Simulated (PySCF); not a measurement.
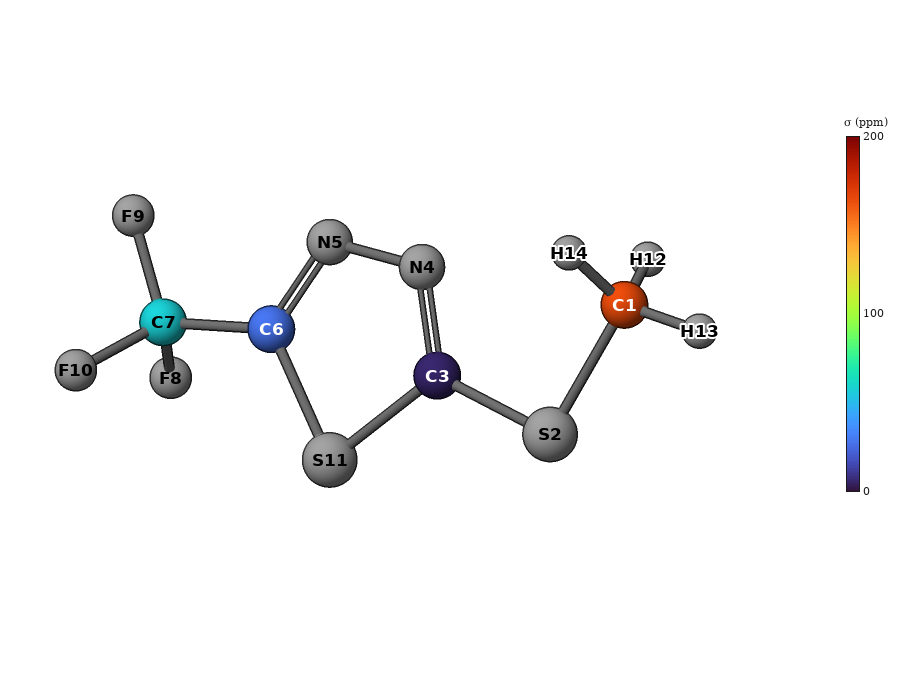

Atoms are coloured by their isotropic NMR shieldings (C only, the others grey). The computed structure is the end point of a GFN2-xTB optimisation. No frequency run is at hand to confirm it as a minimum. Method: GIAO PBE0/pcSseg-1 NMR shielding, non-relativistic, gas phase (PySCF 2.14.0).

**Which C atom is the most shielded (lowest chemical shift)?**

C1 (164.8 ppm).

**Which C atom is the least shielded (highest chemical shift)?**

C3 (5.6 ppm).

**How wide is the range of C shifts?**

159.2 ppm.

List the isotropic NMR shieldings of the C atoms.

```
atom  σ (ppm)
  C1    164.8
  C3      5.6
  C6     27.4
  C7     57.5
```

Time and hardware: the PBE0/pcSseg-1 NMR shielding run behind this (14 atoms in its input) took 52 s of wall time on one thread of Arm Neoverse V1, with a peak memory of 0.93 GiB. The host was shared with other jobs.
